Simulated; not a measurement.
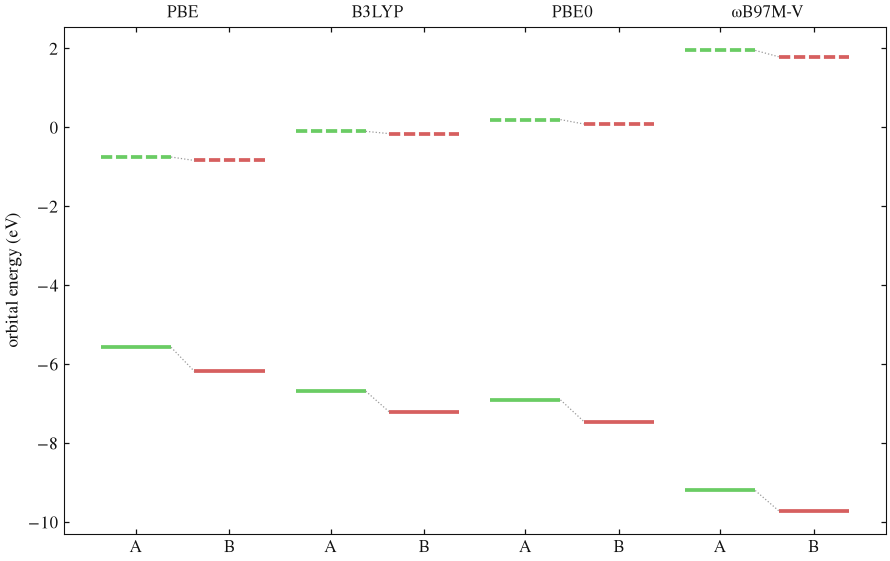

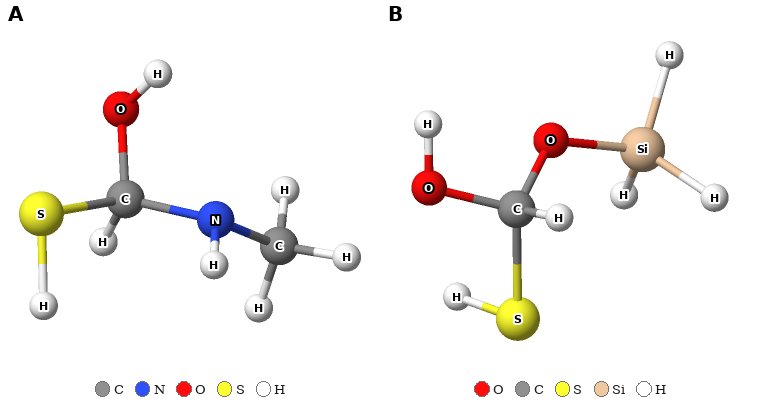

One change: A, C₂H₇NOS (SMILES CN[C@H](O)S), becomes B, CH₆O₂SSi (SMILES O[C@@H](S)O[SiH3]). CH₄N (bound through N) on C is replaced by SiH₃O (bound through O). HOMO (solid) and LUMO (dashed) computed in def2-TZVPP at PBE0-D4/def2-TZVP geometries, both minima by their frequencies, gas phase. Empty levels above zero depend strongly on the basis.

**What does the change do to HOMO and LUMO?**

PBE: the HOMO falls by 0.61 eV, the LUMO falls by 0.09 eV, and the separation goes from 4.82 to 5.34 eV. B3LYP: the HOMO falls by 0.52 eV, the LUMO falls by 0.06 eV, and the separation goes from 6.58 to 7.05 eV. PBE0: the HOMO falls by 0.55 eV, the LUMO falls by 0.11 eV, and the separation goes from 7.10 to 7.54 eV. ωB97M-V: the HOMO falls by 0.51 eV, the LUMO falls by 0.16 eV, and the separation goes from 11.15 to 11.50 eV.

**Do the functionals agree on the effect?**

They agree on the direction for both levels; the HOMO shift lies between −0.61 and −0.51 eV and the LUMO shift between −0.16 and −0.06 eV, while the separations themselves differ by up to 6.3 eV between functionals.

Known limits of this run: one conformer of each flexible molecule.
